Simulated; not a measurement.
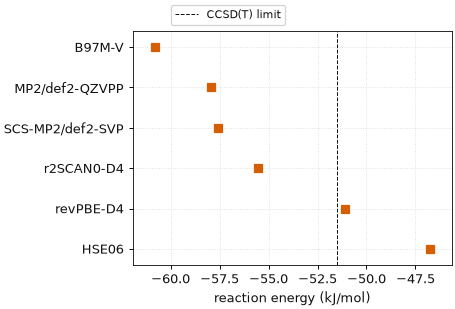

Electronic reaction energy of GeSiH₃ClF₂ (F[Si](F)(Cl)[GeH3]) + CH₄S (CS) → CH₃ClF₂SSi (CS[Si](F)(F)Cl) + GeH₄ ([GeH4]) (SMILES in brackets) at several levels (functionals in def2-TZVPP unless a basis is named), isolated molecules at PBE0-D4 triple-zeta geometries, minima by their frequencies, no zero-point or thermal terms. The line is frozen-core CCSD(T) at the basis limit (MP2 extrapolated from triple and quadruple zeta, plus CCSD(T) less MP2 in a smaller set). No dispersion term is added to HSE06. The distance of MP2/def2-QZVPP and SCS-MP2/def2-SVP to the limit includes basis error.

Which level comes closest to the line (CCSD(T) limit), and which misses most?

Closest revPBE-D4 (−51.1 kJ/mol), against −51.5 kJ/mol; farthest B97M-V (−60.8 kJ/mol).

What do zero-point energy and temperature add?

Zero-point change −1.0 kJ/mol; at 298.15 K and 1 bar the CCSD(T) limit plus thermal terms gives an enthalpy of reaction of −52.7 and a free energy of −43.8 kJ/mol (harmonic PBE0-D4 modes, ideal gas).

Caveats: no scalar relativity up to krypton; outer-core shells are correlated without core-valence functions, which makes the correlated values less sure; one conformer of each flexible molecule.
